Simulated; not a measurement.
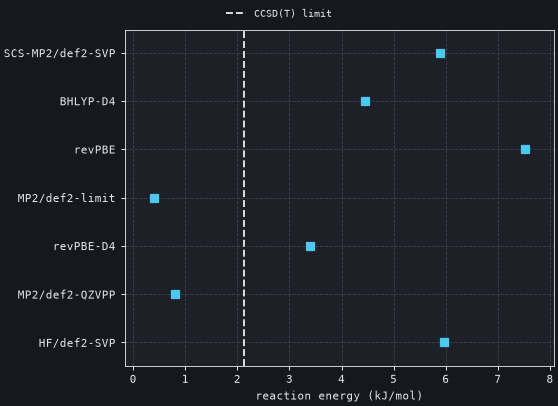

Electronic reaction energy of CH₅FGeSe (C[Se][GeH2][F]) + CH₆Si (C[SiH3]) → C₂H₈SeSi (C[SiH2][Se]C) + GeH₃F ([F][GeH3]) (SMILES in brackets) at several levels (functionals in def2-TZVPP unless a basis is named), isolated molecules at PBE0-D4 triple-zeta geometries, minima by their frequencies, no zero-point or thermal terms. The line is frozen-core CCSD(T) at the basis limit (MP2 extrapolated from triple and quadruple zeta, plus CCSD(T) less MP2 in a smaller set). No dispersion term is added to revPBE. The distance of SCS-MP2/def2-SVP, MP2/def2-QZVPP and HF/def2-SVP to the limit includes basis error.

Q: What do zero-point energy and temperature add?

A: Zero-point change 0.1 kJ/mol; at 298.15 K and 1 bar the CCSD(T) limit plus thermal terms gives an enthalpy of reaction of 1.9 and a free energy of 2.1 kJ/mol (harmonic PBE0-D4 modes, ideal gas).

Q: Which level comes closest to the line (CCSD(T) limit), and which misses most?

A: Closest revPBE-D4 (3.4 kJ/mol), against 2.1 kJ/mol; farthest revPBE (7.5 kJ/mol).

Caveats: no scalar relativity up to krypton; outer-core shells are correlated without core-valence functions, which makes the correlated values less sure; one conformer of each flexible molecule.
